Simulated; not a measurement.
# YMgAu: a trial structure relaxed, part 3 of 4

Aim: relax YMgAu from this start, KLiTe type (P4/nmm, No. 129), and see where it ends.

DFT PBE, scalar-relativistic, plane waves, PAW.

## 4. Full relaxation

Input file input.yaml:

```yaml
crystal:
  lattice:
    - [4.864862404, 0.0, 0.0]
    - [0.0, 4.864862404, 0.0]
    - [0.0, 0.0, 6.7965860609]
  atoms:
    - { symbol: "Y", position: [0.0, 0.0, 0.0] }
    - { symbol: "Y", position: [0.5, 0.5, 0.0] }
    - { symbol: Mg, position: [0.5, 0.0, 0.6310105018] }
    - { symbol: Mg, position: [0.0, 0.5, 0.3689894982] }
    - { symbol: Au, position: [0.5, 0.0, 0.23765742] }
    - { symbol: Au, position: [0.0, 0.5, 0.76234258] }
basis:
  ecutwfc: 420
kpoints:
  mp_grid: { grid: [8, 8, 6] }
hamiltonian:
  xc: pbe
scf:
  occupations: { method: gaussian, width: 0.1 }
output:
  forces: true
  stress: true
  eigenvalues: true
relax:
  adjacent_minimum: "off"
  f_tol: 0.01
  max_steps: 80
  cell: { stress_tol: 0.05 }
```

Run with:

```console
> dft run input.yaml --threads 1 --pin off --max-ram 2560MiB --backend cpu --events-out ev --progress --plain --runs-dir out
```

Standard output:

```text
Warning: RAYON_NUM_THREADS=1 ignored (pool sized by the plan → 1); use --threads N
Engine: dft, aarch64-unknown-linux-gnu
Pseudopotentials: kind: paw
Pseudopotential: Y, paw, valence charge 11, recommended cutoff 420 eV (normal), Y.paw
Pseudopotential: Mg, paw, valence charge 10, recommended cutoff 420 eV (normal), Mg.paw
Pseudopotential: Au, paw, valence charge 19, recommended cutoff 420 eV (normal), Au.paw
Functional definition: PBE
  parameter kappa = 0.804
  parameter beta = 0.06672455060314922
  exchange = pbe_x(kappa = kappa, mu = beta*pi^2/3)
  correlation = pbe_c(beta = beta)
Crystal: 6 atoms, lattice volume = 160.854 Å³
Basis set: ecut = 420 eV, 3131 PW (Γ), exchange–correlation on 72×72×96 points (8 copies of the dense FFT grid, shifted against one another)
Bands: 48, of which v1, the nominal top of the filled ones, is band 40 counted from 1 (39 counted from 0)
Symmetry: 16 space group operations
Space group: P4/nmm (ITA 129), of the structure as read, at distance tolerance 5.4e-5 Å
k-points: 60 of 384
Non-local potential: Y, projectors of the file, l = 0: 3, l = 1: 2, l = 2: 2, l = 3: 1
Non-local potential: Mg, projectors of the file, l = 0: 3, l = 1: 2, l = 2: 1
Non-local potential: Au, projectors of the file, l = 0: 3, l = 1: 2, l = 2: 2, l = 3: 1
PAW form: soft (Blöchl's): semilocal exchange-correlation on the pseudo side does not see the compensation charge
PAW one-centre angular grid: Y, 590 points (default); XC on 64 Gauss nodes
PAW one-centre angular grid: Mg, 110 points (default); XC on 64 Gauss nodes
PAW one-centre angular grid: Au, 590 points (default); XC on 64 Gauss nodes
Initial density: superposition of atomic densities (neutral atoms: chi_scale 0, normalization atom), corrected by the library's trained network
Initial wavefunctions: pseudopotential atomic-orbital guess
Functional: x = pbe(κ = 0.804, μ = 0.2195149727645171), c = pbe(β = 0.06672455060314922)
SCF iter   1: F=—  HF=-37845.919762 eV  |F-HF|=—  |Δ(HF+E_count)|=         —  Δρ=2.76e-3  dr2=3.67e-2  ethr=1.77e-3  ⟨swp⟩=5.9  Hψ=9478  notcnv=0
preconditioner: auto → Kerker (q_TF=auto, 2.428 Å⁻¹)  [metal: Δε(μ)=0.007 eV  Ē_g=5.649 eV  σ=0.100 eV  W_gap=0.04  n_scr=36 (ndim 8)  ℏωp=16.6 eV  f_vac=0.002  D(μ)=4.06/eV (n_scr^D=28)]
SCF iter   2: F=—  HF=-37845.918553 eV  |F-HF|=—  |Δ(HF+E_count)|=   1.21e-3  Δρ=1.65e-3  dr2=1.44e-2  ethr=4.59e-5  ⟨swp⟩=2.0  Hψ=4418  notcnv=0
SCF iter   3: F=—  HF=-37845.916428 eV  |F-HF|=—  |Δ(HF+E_count)|=   2.12e-3  Δρ=4.42e-4  dr2=4.78e-4  ethr=1.80e-5  ⟨swp⟩=2.0  Hψ=3715  notcnv=0
SCF iter   4: F=—  HF=-37845.916344 eV  |F-HF|=—  |Δ(HF+E_count)|=   8.41e-5  Δρ=1.81e-4  dr2=8.13e-5  ethr=5.97e-7  ⟨swp⟩=2.0  Hψ=3833  notcnv=0
SCF iter   5: F=—  HF=-37845.916300 eV  |F-HF|=—  |Δ(HF+E_count)|=   4.43e-5  Δρ=5.13e-5  dr2=9.63e-6  ethr=1.02e-7  ⟨swp⟩=2.1  Hψ=3871  notcnv=0
SCF iter   6: F=—  HF=-37845.916299 eV  |F-HF|=—  |Δ(HF+E_count)|=   1.31e-6  Δρ=1.76e-5  dr2=1.22e-6  ethr=1.20e-8  ⟨swp⟩=2.0  Hψ=3621  notcnv=0
SCF iter   7: F=—  HF=-37845.916298 eV  |F-HF|=—  |Δ(HF+E_count)|=   1.35e-7  Δρ=6.71e-6  dr2=1.83e-7  ethr=1.53e-9  ⟨swp⟩=2.0  Hψ=3368  notcnv=0
SCF iter   8: F=-37845.916298 eV  HF=-37845.916298 eV  |F-HF|=4.65e-9  |Δ(HF+E_count)|=   6.36e-9  Δρ=2.32e-6  dr2=1.24e-8  ethr=1.25e-10  ⟨swp⟩=8.7  Hψ=10628  notcnv=0
SCF 1 converged in 8 iterations: F = -37845.916298 eV  dr2 = 1.24e-8
relax step   1: F+E_penalty+E_count = -37845.91629843 eV  Δ(F+E_penalty+E_count) = +0.000e0 eV  max|allowed force component| = 1.471e-2 eV/Å  Δτ_max = 0.0000 Å  P = -0.056 GPa  Ω = 160.854 Å³  (8 SCF iters, dr2 threshold 1.00e-7 eV, accepted)
Crystal: 6 atoms, lattice volume = 159.890 Å³
Basis set: ecut = 420 eV, 3059 PW (Γ), exchange–correlation on 72×72×96 points (8 copies of the dense FFT grid, shifted against one another)
Initial density: handed on by an earlier stage of this run
Initial wavefunctions: those handed on with the density
iter 1 solved again at ethr=3.08e-5 eV; its pass at ethr=3.10e-3 eV (dr2=2.46e-2 eV) is discarded
SCF iter   1: F=—  HF=-37845.924253 eV  |F-HF|=—  |Δ(HF+E_count)|=         —  Δρ=2.26e-3  dr2=2.45e-2  ethr=3.08e-5  ⟨swp⟩=1.2  Hψ=12845  notcnv=0
preconditioner: auto → Kerker (q_TF=auto, 2.431 Å⁻¹)  [metal: Δε(μ)=0.003 eV  Ē_g=5.638 eV  σ=0.100 eV  W_gap=0.02  n_scr=36 (ndim 8)  ℏωp=16.6 eV  f_vac=0.000  D(μ)=3.94/eV (n_scr^D=28)]
SCF iter   2: F=—  HF=-37845.920536 eV  |F-HF|=—  |Δ(HF+E_count)|=   3.72e-3  Δρ=1.14e-3  dr2=6.61e-3  ethr=3.06e-5  ⟨swp⟩=1.0  Hψ=2882  notcnv=0
SCF iter   3: F=—  HF=-37845.919242 eV  |F-HF|=—  |Δ(HF+E_count)|=   1.29e-3  Δρ=2.01e-4  dr2=2.48e-4  ethr=8.27e-6  ⟨swp⟩=2.0  Hψ=3827  notcnv=0
SCF iter   4: F=—  HF=-37845.919201 eV  |F-HF|=—  |Δ(HF+E_count)|=   4.08e-5  Δρ=9.01e-5  dr2=4.64e-5  ethr=3.10e-7  ⟨swp⟩=2.1  Hψ=4099  notcnv=0
SCF iter   5: F=—  HF=-37845.919156 eV  |F-HF|=—  |Δ(HF+E_count)|=   4.44e-5  Δρ=3.07e-5  dr2=4.98e-6  ethr=5.79e-8  ⟨swp⟩=2.0  Hψ=3353  notcnv=0
SCF iter   6: F=—  HF=-37845.919156 eV  |F-HF|=—  |Δ(HF+E_count)|=   7.34e-7  Δρ=8.25e-6  dr2=2.44e-7  ethr=6.22e-9  ⟨swp⟩=2.0  Hψ=3343  notcnv=0
SCF iter   7: F=-37845.919156 eV  HF=-37845.919156 eV  |F-HF|=3.89e-9  |Δ(HF+E_count)|=   2.42e-8  Δρ=2.75e-6  dr2=1.88e-8  ethr=1.96e-10  ⟨swp⟩=4.9  Hψ=10015  notcnv=0
SCF 2 converged in 7 iterations: F = -37845.919156 eV  dr2 = 1.88e-8
relax step   2: F+E_penalty+E_count = -37845.91915578 eV  Δ(F+E_penalty+E_count) = -2.857e-3 eV  max|allowed force component| = 9.935e-3 eV/Å  Δτ_max = 0.0134 Å  P = +0.094 GPa  Ω = 159.890 Å³  energy of the carried Pulay correction = +8.977e-5 eV  (7 SCF iters, dr2 threshold 1.57e-7 eV, accepted)
Crystal: 6 atoms, lattice volume = 159.343 Å³
Basis set: ecut = 420 eV, 3083 PW (Γ), exchange–correlation on 72×72×96 points (8 copies of the dense FFT grid, shifted against one another)
iter 1 solved again at ethr=1.16e-4 eV; its pass at ethr=3.10e-3 eV (dr2=9.25e-2 eV) is discarded
SCF iter   1: F=—  HF=-37845.941700 eV  |F-HF|=—  |Δ(HF+E_count)|=         —  Δρ=5.03e-3  dr2=9.28e-2  ethr=1.16e-4  ⟨swp⟩=1.0  Hψ=14753  notcnv=0
preconditioner: auto → Kerker (q_TF=auto, 2.432 Å⁻¹)  [metal: Δε(μ)=0.013 eV  Ē_g=5.617 eV  σ=0.100 eV  W_gap=0.07  n_scr=36 (ndim 8)  ℏωp=16.6 eV  f_vac=0.000  D(μ)=3.69/eV (n_scr^D=20)]
SCF iter   2: F=—  HF=-37845.926263 eV  |F-HF|=—  |Δ(HF+E_count)|=   1.54e-2  Δρ=2.65e-3  dr2=2.73e-2  ethr=1.16e-4  ⟨swp⟩=1.1  Hψ=2887  notcnv=0
SCF iter   3: F=—  HF=-37845.920696 eV  |F-HF|=—  |Δ(HF+E_count)|=   5.57e-3  Δρ=3.18e-4  dr2=3.21e-4  ethr=3.41e-5  ⟨swp⟩=2.0  Hψ=3834  notcnv=0
SCF iter   4: F=—  HF=-37845.920641 eV  |F-HF|=—  |Δ(HF+E_count)|=   5.46e-5  Δρ=9.82e-5  dr2=8.73e-5  ethr=4.01e-7  ⟨swp⟩=2.0  Hψ=3859  notcnv=0
SCF iter   5: F=—  HF=-37845.920549 eV  |F-HF|=—  |Δ(HF+E_count)|=   9.26e-5  Δρ=6.03e-5  dr2=1.12e-5  ethr=1.09e-7  ⟨swp⟩=2.0  Hψ=3928  notcnv=0
SCF iter   6: F=—  HF=-37845.920547 eV  |F-HF|=—  |Δ(HF+E_count)|=   1.80e-6  Δρ=2.09e-5  dr2=1.21e-6  ethr=1.40e-8  ⟨swp⟩=2.0  Hψ=4456  notcnv=0
SCF iter   7: F=-37845.920547 eV  HF=-37845.920547 eV  |F-HF|=2.53e-8  |Δ(HF+E_count)|=   7.28e-8  Δρ=6.17e-6  dr2=1.03e-7  ethr=3.39e-10  ⟨swp⟩=5.7  Hψ=10474  notcnv=0
SCF 3 converged in 7 iterations: F = -37845.920547 eV  dr2 = 1.03e-7
relax step   3: F+E_penalty+E_count = -37845.92054688 eV  Δ(F+E_penalty+E_count) = -1.391e-3 eV  max|allowed force component| = 6.208e-2 eV/Å  Δτ_max = 0.0342 Å  P = -0.176 GPa  Ω = 159.343 Å³  energy of the carried Pulay correction = +1.410e-4 eV  (7 SCF iters, dr2 threshold 2.71e-7 eV, accepted)
Crystal: 6 atoms, lattice volume = 159.228 Å³
iter 1 solved again at ethr=1.77e-5 eV; its pass at ethr=3.10e-3 eV (dr2=1.42e-2 eV) is discarded
SCF iter   1: F=—  HF=-37845.925226 eV  |F-HF|=—  |Δ(HF+E_count)|=         —  Δρ=2.27e-3  dr2=1.53e-2  ethr=1.77e-5  ⟨swp⟩=2.1  Hψ=11053  notcnv=0
preconditioner: auto → Kerker (q_TF=auto, 2.433 Å⁻¹)  [metal: Δε(μ)=0.005 eV  Ē_g=5.647 eV  σ=0.100 eV  W_gap=0.03  n_scr=36 (ndim 8)  ℏωp=16.6 eV  f_vac=0.000  D(μ)=3.71/eV (n_scr^D=20)]
SCF iter   2: F=—  HF=-37845.922431 eV  |F-HF|=—  |Δ(HF+E_count)|=   2.79e-3  Δρ=1.15e-3  dr2=4.04e-3  ethr=1.77e-5  ⟨swp⟩=1.9  Hψ=3273  notcnv=0
SCF iter   3: F=—  HF=-37845.921467 eV  |F-HF|=—  |Δ(HF+E_count)|=   9.65e-4  Δρ=1.57e-4  dr2=1.05e-4  ethr=5.05e-6  ⟨swp⟩=2.0  Hψ=3783  notcnv=0
SCF iter   4: F=—  HF=-37845.921387 eV  |F-HF|=—  |Δ(HF+E_count)|=   7.93e-5  Δρ=7.07e-5  dr2=2.83e-5  ethr=1.31e-7  ⟨swp⟩=2.0  Hψ=4851  notcnv=0
SCF iter   5: F=—  HF=-37845.921382 eV  |F-HF|=—  |Δ(HF+E_count)|=   5.15e-6  Δρ=2.52e-5  dr2=3.58e-6  ethr=3.53e-8  ⟨swp⟩=2.0  Hψ=3112  notcnv=0
SCF iter   6: F=—  HF=-37845.921382 eV  |F-HF|=—  |Δ(HF+E_count)|=   6.11e-7  Δρ=8.81e-6  dr2=2.53e-7  ethr=4.47e-9  ⟨swp⟩=2.0  Hψ=3176  notcnv=0
SCF iter   7: F=-37845.921382 eV  HF=-37845.921382 eV  |F-HF|=9.02e-10  |Δ(HF+E_count)|=   6.43e-9  Δρ=2.78e-6  dr2=1.66e-8  ethr=3.01e-10  ⟨swp⟩=4.6  Hψ=9677  notcnv=0
SCF 4 converged in 7 iterations: F = -37845.921382 eV  dr2 = 1.66e-8
relax step   4: F+E_penalty+E_count = -37845.92138164 eV  Δ(F+E_penalty+E_count) = -8.348e-4 eV  max|allowed force component| = 1.202e-2 eV/Å  Δτ_max = 0.0163 Å  P = +0.045 GPa  Ω = 159.228 Å³  energy of the carried Pulay correction = +1.518e-4 eV  (7 SCF iters, dr2 threshold 2.41e-7 eV, accepted)
Crystal: 6 atoms, lattice volume = 159.411 Å³
iter 1 solved again at ethr=2.31e-7 eV; its pass at ethr=3.10e-3 eV (dr2=1.85e-4 eV) is discarded
SCF iter   1: F=—  HF=-37845.921537 eV  |F-HF|=—  |Δ(HF+E_count)|=         —  Δρ=3.17e-4  dr2=1.92e-4  ethr=2.31e-7  ⟨swp⟩=3.0  Hψ=11911  notcnv=0
preconditioner: auto → Kerker (q_TF=auto, 2.432 Å⁻¹)  [metal: Δε(μ)=0.010 eV  Ē_g=5.650 eV  σ=0.100 eV  W_gap=0.06  n_scr=36 (ndim 8)  ℏωp=16.6 eV  f_vac=0.000  D(μ)=3.73/eV (n_scr^D=20)]
SCF iter   2: F=—  HF=-37845.921499 eV  |F-HF|=—  |Δ(HF+E_count)|=   3.78e-5  Δρ=1.50e-4  dr2=3.64e-5  ethr=2.31e-7  ⟨swp⟩=2.0  Hψ=3550  notcnv=0
SCF iter   3: F=—  HF=-37845.921429 eV  |F-HF|=—  |Δ(HF+E_count)|=   7.02e-5  Δρ=4.11e-5  dr2=3.44e-6  ethr=4.56e-8  ⟨swp⟩=2.0  Hψ=3952  notcnv=0
SCF iter   4: F=—  HF=-37845.921424 eV  |F-HF|=—  |Δ(HF+E_count)|=   5.15e-6  Δρ=1.04e-5  dr2=2.74e-7  ethr=4.30e-9  ⟨swp⟩=2.0  Hψ=4204  notcnv=0
SCF iter   5: F=—  HF=-37845.921424 eV  |F-HF|=—  |Δ(HF+E_count)|=   4.57e-8  Δρ=3.28e-6  dr2=3.59e-8  ethr=3.43e-10  ⟨swp⟩=2.0  Hψ=3897  notcnv=0
SCF iter   6: F=-37845.921424 eV  HF=-37845.921424 eV  |F-HF|=2.27e-9  |Δ(HF+E_count)|=   5.88e-9  Δρ=9.20e-7  dr2=3.71e-9  ethr=1.13e-11  ⟨swp⟩=4.3  Hψ=9313  notcnv=0
SCF 5 converged in 6 iterations: F = -37845.921424 eV  dr2 = 3.71e-9
relax step   5: F+E_penalty+E_count = -37845.92142364 eV  Δ(F+E_penalty+E_count) = -4.200e-5 eV  max|allowed force component| = 6.542e-4 eV/Å  Δτ_max = 0.0028 Å  P = -0.027 GPa  Ω = 159.411 Å³  energy of the carried Pulay correction = +1.346e-4 eV  (6 SCF iters, dr2 threshold 9.03e-9 eV, accepted)
Initial wavefunctions: pseudopotential atomic-orbital guess (no wavefunctions were taken with the density)
iter 1 solved again at ethr=1.08e-7 eV; its pass at ethr=3.10e-3 eV (dr2=8.66e-5 eV) is discarded
SCF iter   1: F=—  HF=-37845.921272 eV  |F-HF|=—  |Δ(HF+E_count)|=         —  Δρ=8.34e-5  dr2=3.92e-7  ethr=1.08e-7  ⟨swp⟩=3.1  Hψ=16898  notcnv=0
preconditioner: auto → Kerker (q_TF=auto, 2.432 Å⁻¹)  [metal: Δε(μ)=0.011 eV  Ē_g=5.646 eV  σ=0.100 eV  W_gap=0.06  n_scr=36 (ndim 8)  ℏωp=16.6 eV  f_vac=0.000  D(μ)=3.73/eV (n_scr^D=20)]
SCF iter   2: F=—  HF=-37845.921264 eV  |F-HF|=—  |Δ(HF+E_count)|=   7.31e-6  Δρ=4.23e-5  dr2=9.87e-8  ethr=4.91e-10  ⟨swp⟩=2.0  Hψ=5169  notcnv=0
SCF iter   3: F=—  HF=-37845.921286 eV  |F-HF|=—  |Δ(HF+E_count)|=   2.17e-5  Δρ=1.12e-6  dr2=5.00e-10  ethr=1.23e-10  ⟨swp⟩=2.0  Hψ=3907  notcnv=0
SCF iter   4: F=—  HF=-37845.921286 eV  |F-HF|=—  |Δ(HF+E_count)|=   6.98e-9  Δρ=4.00e-7  dr2=1.64e-10  ethr=1.00e-12  ⟨swp⟩=6.4  Hψ=11853  notcnv=0
SCF iter   5: F=-37845.921286 eV  HF=-37845.921286 eV  |F-HF|=2.18e-11  |Δ(HF+E_count)|=  2.55e-10  Δρ=1.00e-7  dr2=3.77e-11  ethr=1.00e-12  ⟨swp⟩=4.0  Hψ=9272  notcnv=0
SCF 6 converged in 5 iterations: F = -37845.921286 eV  dr2 = 3.77e-11
relax step   6: F+E_penalty+E_count = -37845.92128595 eV  Δ(F+E_penalty+E_count) = +1.377e-4 eV  max|allowed force component| = 7.063e-4 eV/Å  Δτ_max = 0.0000 Å  P = -0.027 GPa  Ω = 159.411 Å³  stress off target by 2.72e-2 GPa  SCF on the basis re-selected at this cell (its energy is not comparable with the rows above)  (5 SCF iters)
basis re-selected at this cell: Δ(F+E_penalty+E_count) = +1.377e-4 eV, ΔP = +0.000 GPa vs the last step (what re-selecting the basis moved, of the pressure what is left beyond the Pulay correction that the steps carried, after the strain that the cell walked since its last selection, with what the two solves' SCF thresholds leave and, on support functions, any second-order correction that the steps lacked; it is no measure of the basis error at this ecutwfc). This SCF's stress stands 2.72e-2 GPa from its target on what of the cell is left free (relax.cell.stress_tol is 5.00e-2 GPa) and its largest allowed force component is 7.06e-4 eV/Å (relax.f_tol is 1.00e-2 eV/Å): within both
SCF converged after 5 iterations
Free energy (F): -37845.921286 eV
Harris-Foulkes:  -37845.921286 eV  (|F-HF|=2.18e-11)
Internal energy: -37845.902652 eV  (E = F + TS)
E sigma→0 (E₀):  -37845.911969 eV
Entropy (-TS):   -0.018634 eV (-3.106 meV/atom)
Fermi energy:    9.682178 eV
--- Per-component energies (eV) ---
  E_band       = -1736.256727
  E_kinetic    = 1970.103484
  E_local      = -10169.749578  (includes V_loc(G=0)·N_el)
  E_nonlocal   = 432.811984
  E_hartree    = 3970.199327
  E_xc         = -861.131945
  E_vxc        = -1023.892595  (∫ρ·V_xc dr)
  E_paw        = -25647.487993  (= ΣΔE_a)
  E_vpaw       = -885.931435  (= ΣTr[D̂ρ^β])
  E_aug_tail   = 0.002846  (compensation charges beyond the density's cutoff)
  E_ewald      = -7540.650778
  E_smearing   = -0.018634  (= −TS)
  E_closure    = -0.000000  (closes the sum)
  Σ components = -37845.921286   (vs F -37845.921286, Δ=0.00e0)
--- Forces (eV/Å), atoms counted from 1 ---
  atom   1  Y      0.00000000     0.00000000    -0.00000000
  atom   2  Y      0.00000000     0.00000000     0.00000000
  atom   3  Mg     0.00000000     0.00000000     0.00042519
  atom   4  Mg     0.00000000     0.00000000    -0.00042519
  atom   5  Au     0.00000000     0.00000000    -0.00070629
  atom   6  Au     0.00000000     0.00000000     0.00070629
  max |Σ_I F_I| component: 0.00e0 eV/Å
--- Stress (GPa, compression-positive) ---
       -0.026411       0.000000       0.000000
        0.000000      -0.026411       0.000000
        0.000000       0.000000      -0.027170
  P = ⅓ Tr σ = -0.0267 GPa (-0.267 kbar)
--- Band table (eV; the first three rows and the last of 60) ---
  k-point 0: bands = ["-96.5454", "-96.5454", "-66.4946", "-66.4945", "-47.9708", "-47.9706", "-47.9402", "-47.9402", "-47.9401", "-47.9401", "-33.2630", "-33.2598", "-33.2598", "-33.2588", "-33.2588", "-33.2301", "-33.2283", "-33.1761", "-13.5037", "-13.5037", "-13.2933", "-13.1718", "-13.0624", "-13.0624", "3.0526", "4.4095", "4.7052", "4.7268", "4.7957", "4.8825", "4.8825", "4.8994", "4.8994", "4.9951", "5.0988", "5.5483", "6.9698", "8.2630", "9.5825", "9.5825", "9.9113", "10.5183", "10.5183", "11.5423", "12.0059", "12.1278", "12.4151", "12.7156"]
  k-point 1: bands = ["-96.5454", "-96.5454", "-66.4946", "-66.4945", "-47.9708", "-47.9706", "-47.9402", "-47.9402", "-47.9401", "-47.9401", "-33.2631", "-33.2598", "-33.2598", "-33.2588", "-33.2588", "-33.2302", "-33.2280", "-33.1761", "-13.5037", "-13.5037", "-13.2934", "-13.1719", "-13.0624", "-13.0624", "3.1499", "4.4340", "4.6866", "4.7385", "4.8025", "4.8492", "4.8492", "4.9376", "4.9376", "4.9847", "5.0912", "5.2097", "7.1041", "8.4810", "9.3902", "9.3902", "9.9120", "10.8347", "10.8347", "11.0255", "12.2011", "12.2180", "12.6938", "12.6938"]
  k-point 2: bands = ["-96.5454", "-96.5454", "-66.4946", "-66.4945", "-47.9708", "-47.9706", "-47.9402", "-47.9402", "-47.9401", "-47.9401", "-33.2634", "-33.2598", "-33.2598", "-33.2588", "-33.2588", "-33.2305", "-33.2275", "-33.1761", "-13.5037", "-13.5037", "-13.2935", "-13.1719", "-13.0624", "-13.0624", "3.4306", "4.4704", "4.5539", "4.7035", "4.7657", "4.8172", "4.8223", "4.8223", "4.9603", "4.9745", "4.9745", "5.0747", "7.2314", "8.8908", "9.1457", "9.1457", "9.9135", "10.7450", "11.3927", "11.3927", "11.9185", "12.3956", "12.6532", "12.6532"]
  k-point 59: bands = ["-96.5454", "-96.5454", "-66.4946", "-66.4946", "-47.9707", "-47.9707", "-47.9404", "-47.9404", "-47.9402", "-47.9402", "-33.2600", "-33.2600", "-33.2596", "-33.2596", "-33.2303", "-33.2303", "-33.2164", "-33.2164", "-13.5774", "-13.5774", "-13.2231", "-13.2231", "-13.0164", "-13.0164", "4.5817", "4.5817", "4.6321", "4.6321", "4.7318", "4.7318", "4.7928", "4.7928", "5.0117", "5.0117", "5.7489", "5.7489", "8.2487", "8.2487", "8.6243", "8.6243", "8.8748", "8.8748", "10.7376", "10.7376", "10.7830", "10.7830", "12.3513", "12.3513"]
--- Relaxed structure (5 steps of the walk, 5 accepted, 1 SCFs on fresh bases) ---
  F+E_penalty+E_count = -37845.92128595 eV   max|allowed force component| = 7.063e-4 eV/Å   (the final SCF, on the basis selected at the relaxed cell)
  cell:  # Å, volume = 159.4110 Å³
    - [4.804487260842845, 9.044676456115205e-34, 0.0]
    - [9.044676456115205e-34, 4.804487260842845, 0.0]
    - [0.0, 0.0, 6.905962520481748]
  atoms:
    - { symbol: Y, position: [-1.260339558390735e-35, -1.052699260491239e-36, 5.667345126303618e-35] }
    - { symbol: Y, position: [0.5, 0.5, 2.833672563151809e-34] }
    - { symbol: Mg, position: [0.5, 4.180996068255545e-36, 0.6315736628252052] }
    - { symbol: Mg, position: [1.5193664001458847e-35, 0.5, 0.36842633717479467] }
    - { symbol: Au, position: [0.5, 4.243819742561853e-36, 0.24246279541011018] }
    - { symbol: Au, position: [-1.739732519251013e-36, 0.5, 0.7575372045898898] }
```

Wall time 3.1 min (1 thread of Arm Neoverse V1, shared host); peak memory 0.63 GiB.

Step by step:

| step | energy from step 1 (eV/cell) | largest force component (eV/Å) | pressure (GPa) | volume (Å³) |
| --- | --- | --- | --- | --- |
| 1 | 0.0000 | 0.0147 | -0.06 | 160.85 |
| 2 | -0.0029 | 0.0099 | 0.09 | 159.89 |
| 3 | -0.0042 | 0.0621 | -0.18 | 159.34 |
| 4 | -0.0051 | 0.0120 | 0.04 | 159.23 |
| 5 | -0.0051 | 0.0007 | -0.03 | 159.41 |
| 6 | -0.0050 | 0.0007 | -0.03 | 159.41 |

Step 1 is the start. Step 6 repeats the geometry before it on a plane-wave basis chosen anew for that cell, so its energy need not be comparable with the rows above.

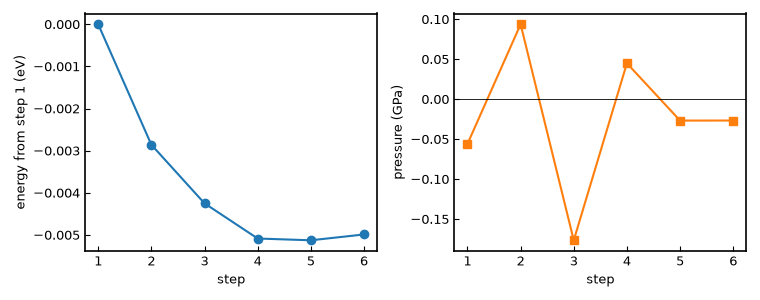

Energy and pressure along the relaxation.

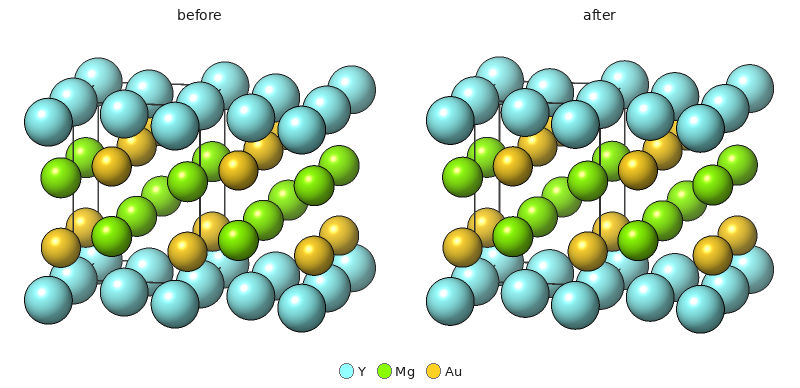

The structure before (left) and after (right) the relaxation, drawn at the same scale.

|  | before | after | change |
| --- | --- | --- | --- |
| a (Å) | 4.865 | 4.804 | -1.2 % |
| b (Å) | 4.865 | 4.804 | -1.2 % |
| c (Å) | 6.797 | 6.906 | +1.6 % |
| volume (Å³/atom) | 26.81 | 26.57 | -0.9 % |
| shortest distance (Å) | 2.673 | 2.687 | +0.5 % |
| space group (0.01 Å) | P4/nmm | P4/nmm | same |

The run keeps the 16 symmetry operations of the start, so it could not have lowered the symmetry.

(Continued in part 4 of 4.)
